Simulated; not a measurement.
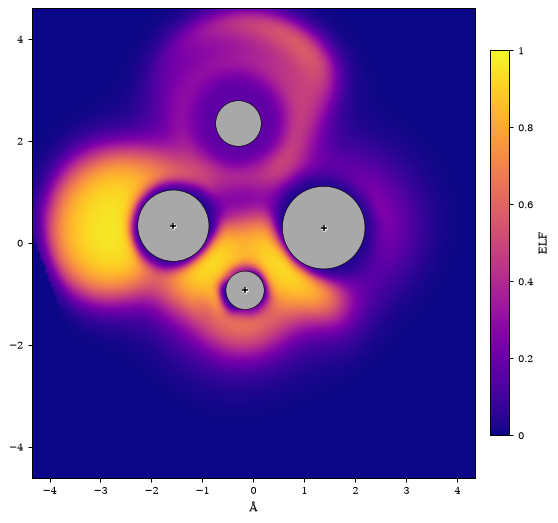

The electron localisation function on a plane through atoms (crosses mark nuclei in the plane; grey discs cover the cores).

These are results of isolated molecule in a Gaussian basis; Kohn-Sham density functional theory, functional PBE0, not measurements.

Candidates:
A. GeH3SiZn (doublet)
B. CH5AlSiZn
C. H4InSeSi (doublet)

> Which candidate gave the map?

Candidate B: CH5AlSiZn on the plane of atoms Al2, C1 and Si3, which holds C, Al and Si. C–Si (1.89 Å): the ELF peaks at about 0.90 between the atoms; a shared electron pair. C–Al (1.97 Å): the ELF peaks at about 0.90 between the atoms (a polar covalent bond).

Run times: 3 timed runs behind this needed 13 to 20 s of wall time each, on 2 threads of AMD EPYC 7R43 (Zen 3) or Intel Xeon Platinum 8259CL (Skylake/Cascade Lake). Shared hosts; development build.
